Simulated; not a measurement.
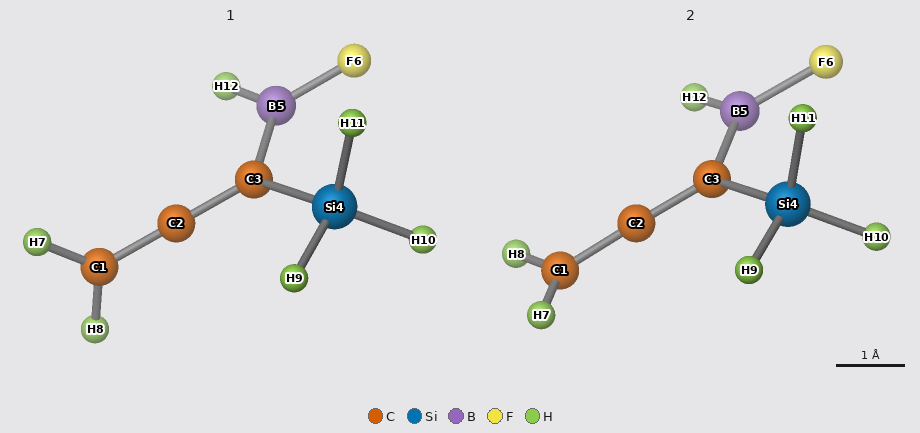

Two geometries of C₃H₆BFSi (coarse preliminary run), drawn at one scale. One is the start of a relaxation, the other its converged end. A ball-and-stick model, seen from a free direction.

These are results of RKS PBE-D4/def2-SVP, not measurements. Settings: force threshold 0.03 eV/Å; at most 200 steps.

Which geometry has the lower energy?

Structure 1 is the relaxed one. The start comes from a force field. H7 moves most after the best rigid fit: 1.30 Å. Largest moves by element: H 1.30 Å, F 0.19 Å, Si 0.12 Å, B 0.11 Å, C 0.07 Å. Some distances before and after: B5–F6 1.473 → 1.338 Å, C3–Si4 1.792 → 1.897 Å, C1–H7 1.045 → 1.103 Å, Si4–H10 1.455 → 1.505 Å. Among the angles between lasting bonds that change: H7–C1–H8 123.2° → 117.8°, C3–Si4–H10 115.1° → 109.7°, H9–Si4–H11 104.6° → 109.6°. After 15 accepted moves (16 points after the start) the energy has fallen by 1.917 eV. The largest force component goes from 3.2 to 0.02 eV/Å. The line search rejected the trial step at point 10 of the run, counted from 0. The forces were under the threshold at step 12 (counted from 0), but the run went on from there.

Run time: the run behind this (12 atoms in its input) took 25 s on 4 threads of Arm Neoverse V2. Command: `dft run in.yaml --threads 4 --pin off --events-out ev --progress --plain --max-ram 10444MiB`. The host was shared, so the time is rough. The program was a development build.
